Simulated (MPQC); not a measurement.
# One shape, several levels: BeH2 (SMILES [H][Be][H])

Wanted: a comparison of 6 runs (HF/STO-3G, HF/def2-SVP, B3LYP/6-31G*, BP86/def2-TZVP, BP86/6-311+G**, MP2/pcseg-1) of BeH2. 

The results are computed with MPQC 2.3.1.

5 further runs of the same task are left out: 1 that didn't finish, 4 set aside as unsound or not needed.

## (1) The molecule

BeH2 has 3 atoms, charge 0, and is taken as a singlet. SMILES: `[H][Be][H]`. The shape comes from GFN2-xTB, which is rough for such elements, and wasn't checked as a minimum.

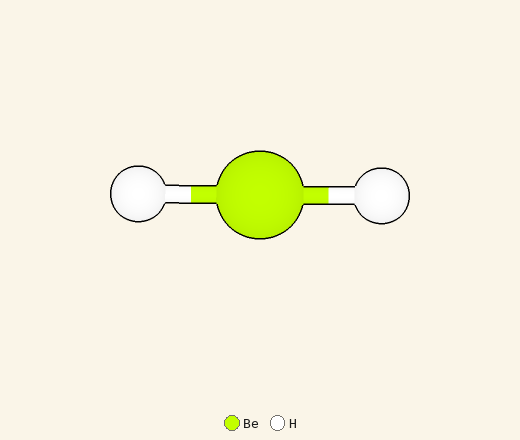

Viewed from a chosen angle; beryllium green, hydrogen white.

## (2) Energy and forces at HF/STO-3G (run 1)

The input, run.in:

```
% emacs should use -*- KeyVal -*- mode
molecule<Molecule>: (
  symmetry = c1
  unit = bohr
  { atoms geometry } = {
    Be [ -0.00158737  -0.00090707  -0.00005669 ]
    H  [ -0.03435522  -0.04302906   2.41718648 ]
    H  [ 0.03596149   0.04393613  -2.41714869 ]
  }
)
basis<GaussianBasisSet>: (
  name = "STO-3G"
  molecule = $:molecule
  basisdir = "."
  puream = yes
)
mpqc: (
  checkpoint = no
  savestate = no
  restart = no
  do_energy = yes
  do_gradient = yes
  optimize = no
  mole<CLHF>: (
    molecule = $:molecule
    basis = $:basis
    total_charge = 0
    memory = 1000000000
    print_evals = yes
    print_npa = yes
    maxiter = 120
    value_accuracy = 1e-08
    guess_wavefunction<ExtendedHuckelWfn>: (
      molecule = $:molecule
      total_charge = 0
      multiplicity = 1
      basis<GaussianBasisSet>: (
        name = "STO-3G"
        molecule = $:molecule
      )
    )
  )
)
```

The basis set STO-3G is read from a file made from the Basis Set Exchange's data (not shown).

Started as:

```console
$ mpqc -o run.out run.in
```

The program printed:

```text
MPQC: Massively Parallel Quantum Chemistry
[...]
  CLSCF::init: total charge = 0
[...]
  nbasis = 7
[...]
  iter     1 energy =   -6.0511940897 delta = 4.52614e-01
[...]
  LUMO is     4   A =   0.210437
  total scf energy =  -15.5612473555
[...]
Value of the MolecularEnergy:  -15.5612473555
  Gradient of the MolecularEnergy:
      1   -0.0000938910
      2   -0.0000533669
      3   -0.0000104961
      4    0.0001205207
      5    0.0001176761
      6   -0.0050528541
      7   -0.0000266297
      8   -0.0000643092
      9    0.0050633501
  Function Parameters:
    value_accuracy    = 4.146595e-10 (1.000000e-08) (computed)
[...]
      symmetry = c1
[...]
```

Run time: 0.1 s. Hardware: 1 thread of Arm Neoverse V2, shared host.

## (3) Energy and forces at HF/def2-SVP (run 2)

The input, job.in:

```
% BeH2
molecule<Molecule>: (
  symmetry = c1
  unit = angstrom
  { atoms geometry } = {
    Be [ -0.000840    -0.000480    -0.000030 ]
    H  [ -0.018180    -0.022770     1.279120 ]
    H  [ 0.019030     0.023250    -1.279100 ]
  }
)
basis<GaussianBasisSet>: (
  name = "def2-SVP"
  molecule = $:molecule
  basisdir = "."
  puream = yes
)
mpqc: (
  checkpoint = no
  savestate = no
  restart = no
  do_energy = yes
  do_gradient = yes
  optimize = no
  mole<CLHF>: (
    molecule = $:molecule
    basis = $:basis
    total_charge = 0
    memory = 1000000000
    print_evals = yes
    print_npa = yes
    maxiter = 120
    value_accuracy = 1e-08
    guess_wavefunction<CLHF>: (
      molecule = $:molecule
      total_charge = 0
      memory = 1000000000
      value_accuracy = 1e-3
      basis<GaussianBasisSet>: (
        name = "STO-2G"
        molecule = $:molecule
      )
    )
  )
)
```

The basis set def2-SVP is read from a file made from the Basis Set Exchange's data (not shown).

Started as:

```console
$ mpqc job.in > job.out
```

The program printed:

```text
MPQC: Massively Parallel Quantum Chemistry
[...]
      CLSCF::init: total charge = 0
[...]
      nbasis = 7
[...]
      iter     1 energy =  -15.0702794677 delta = 4.80466e-01
[...]
  LUMO is     4   A =   0.070251
  total scf energy =  -15.7515355316
[...]
Value of the MolecularEnergy:  -15.7515355316
  Gradient of the MolecularEnergy:
      1   -0.0000665366
      2   -0.0000378083
      3   -0.0000085283
      4    0.0003233379
      5    0.0003776497
      6   -0.0199380546
      7   -0.0002568013
      8   -0.0003398415
      9    0.0199465830
  Function Parameters:
    value_accuracy    = 2.291167e-09 (1.000000e-08) (computed)
[...]
      symmetry = c1
[...]
```

Run time: 0.14 s. Hardware: 1 thread of Arm Neoverse V2, shared host.

Runs 3 to 5 aren't shown in full; the table further down has their settings and results.

## (4) Energy and forces at MP2/pcseg-1 (run 6)

The input, input.in:

```
% emacs should use -*- KeyVal -*- mode
molecule<Molecule>: (
    symmetry = c1
    unit = bohr
    { atoms geometry } = {
        Be [ -0.00158737  -0.00090707  -0.00005669 ]
        H  [ -0.03435522  -0.04302906   2.41718648 ]
        H  [ 0.03596149   0.04393613  -2.41714869 ]
    }
)
basis<GaussianBasisSet>: (
    name = "pcseg-1"
    molecule = $:molecule
    basisdir = "."
    puream = yes
)
mpqc: (
    checkpoint = no
    savestate = no
    restart = no
    do_energy = yes
    do_gradient = yes
    optimize = no
    mole<MBPT2>: (
        molecule = $:molecule
        basis = $:basis
        memory = 1000000000
        method = mp
        nfzc = 0
        reference<CLHF>: (
            molecule = $:molecule
            basis = $:basis
            total_charge = 0
            memory = 1000000000
            print_evals = yes
            maxiter = 120
            value_accuracy = 1e-08
            guess_wavefunction<CLHF>: (
                molecule = $:molecule
                total_charge = 0
                memory = 1000000000
                value_accuracy = 1e-3
                basis<GaussianBasisSet>: (
                    name = "STO-2G"
                    molecule = $:molecule
                )
            )
        )
    )
)
```

The basis set pcseg-1 is read from a file made from the Basis Set Exchange's data (not shown).

Started as:

```console
$ mpqc -o input.out input.in
```

The program printed:

```text
MPQC: Massively Parallel Quantum Chemistry
[...]
      CLSCF::init: total charge = 0
[...]
      nbasis = 7
[...]
      iter     1 energy =  -15.0702794667 delta = 4.80466e-01
[...]
  LUMO is     4   A =   0.078569
  total scf energy =  -15.7557995977
[...]
  MP2 correlation energy [au]:         -0.043389138318
  MP2 energy [au]:                    -15.799188736019
[...]
Value of the MolecularEnergy:  -15.7991887360
  Gradient of the MolecularEnergy:
      1   -0.0000487653
      2   -0.0000276946
      3   -0.0000078442
      4    0.0002490720
      5    0.0002917330
      6   -0.0154434524
      7   -0.0002003067
      8   -0.0002640384
      9    0.0154512966
[...]
        symmetry = c1
[...]
```

It took 0.14 s on 1 thread of Arm Neoverse V2, shared host.

## (5) Overview of the runs

| run | level | starting guess | integration grid | energy (Eh) | HOMO energy (eV) | LUMO energy (eV) | HOMO–LUMO gap (eV) | wall time |
| --- | --- | --- | --- | --- | --- | --- | --- | --- |
| 1 | HF/STO-3G | huckel STO-3G | – | -15.561247 | -11.76 | 5.73 | 17.48 | 0.1 s |
| 2 | HF/def2-SVP | STO-2G | – | -15.751536 | -12.41 | 1.91 | 14.32 | 0.14 s |
| 3 | B3LYP/6-31G* (spherical functions) | STO-2G | xfine | -15.915520 | -8.64 | -0.64 | 8.00 | 1.4 s |
| 4 | BP86/def2-TZVP | huckel STO-3G | xfine | -15.898396 | -7.68 | -1.55 | 6.13 | 3.3 s |
| 5 | BP86/6-311+G** | MINI (Huzinaga) | xfine | -15.900392 | -7.70 | -1.59 | 6.11 | 3.9 s |
| 6 | MP2/pcseg-1 | STO-2G | – | -15.799189 | -12.38 | 2.14 | 14.51 | 0.14 s |

## (6) Outcome

| quantity | value |
| --- | --- |
| run 6: total energy | -15.79919 Eh |
| run 6: HOMO energy (Hartree–Fock orbitals) | -12.38 eV |
| run 6: LUMO energy (Hartree–Fock orbitals) | 2.14 eV |
| run 6: HOMO–LUMO gap (Hartree–Fock orbitals) | 14.51 eV |
| run 6: correlation energy | -43.4 mEh |
| run 6: largest force on an atom | 0.795 eV/Å |

What this shows: Over runs 1, 2, 3, 4, 5 the HOMO–LUMO gap runs from 6.11 eV (BP86/6-311+G**) to 17.48 eV (HF/STO-3G). The two ends differ in method and basis. Totals of different functionals can't be ranked against each other. In run 1 the basis is minimal, so the values are rough. All runs together took 9 s, the longest 3.9 s.
